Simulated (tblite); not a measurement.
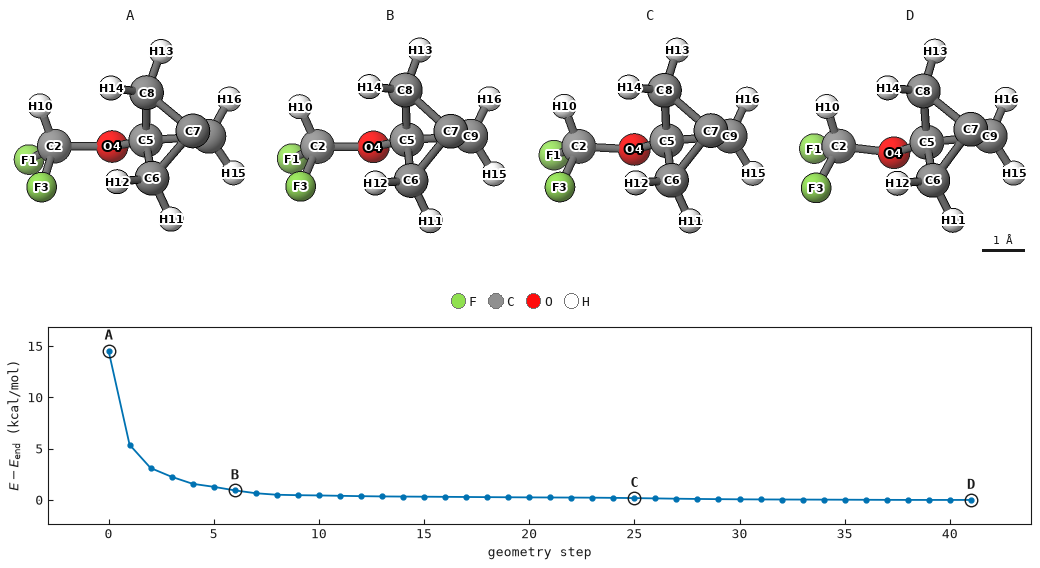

Frames of a relaxation of C6H7F2O (multiplicity 2), marked on the history of the run. A ball-and-stick model, seen at a tilt.

The calculation used GFN2-xTB geometry optimisation, gas phase (tblite 0.8.0). 

### Describe the path.

The atom that moves furthest after the best rigid fit is F1 (0.29 Å). By element the largest moves are F 0.29 Å, H 0.23 Å, O 0.17 Å, C 0.11 Å. Some distances before and after: C2–O4 1.409 → 1.349 Å, F1–C2 1.369 → 1.337 Å, C9–H16 1.109 → 1.084 Å, C2–H10 1.085 → 1.108 Å. Bond angles that change, for instance: C5–C8–C7 77.8° → 69.7°, C6–C7–C9 84.0° → 90.6°, O4–C5–C9 127.6° → 122.0°. After 41 geometry steps the energy has fallen by 14.6 kcal/mol. From step 0 to 6: C7 moves most (0.10 Å), energy −13.6 kcal/mol. From step 6 to 25: H10 moves most (0.13 Å), energy −0.75 kcal/mol. From step 25 to 41: F1 moves most (0.16 Å), energy −0.18 kcal/mol.

| step | E − E(0), kcal/mol |
| --- | --- |
| 0 | 0.00 |
| 1 | -9.17 |
| 2 | -11.45 |
| 3 | -12.30 |
| 4 | -12.99 |
| 5 | -13.28 |
| 6 | -13.63 |
| 7 | -13.91 |
| 8 | -14.05 |
| 9 | -14.10 |
| 10 | -14.12 |
| 12 | -14.19 |
| 13 | -14.22 |
| 15 | -14.24 |
| 17 | -14.27 |
| 18 | -14.29 |
| 20 | -14.31 |
| 21 | -14.32 |
| 23 | -14.34 |
| 25 | -14.38 |
| 26 | -14.41 |
| 28 | -14.46 |
| 30 | -14.50 |
| 31 | -14.51 |
| 33 | -14.53 |
| 34 | -14.53 |
| 36 | -14.55 |
| 38 | -14.56 |
| 39 | -14.56 |
| 41 | -14.56 |

Cost: the GFN2-xTB geometry optimisation behind this (16 atoms in its input) took 0.41 s (wall time) on one thread of Arm Neoverse N1, with a peak memory of 0.18 GiB. The host was shared with other jobs.
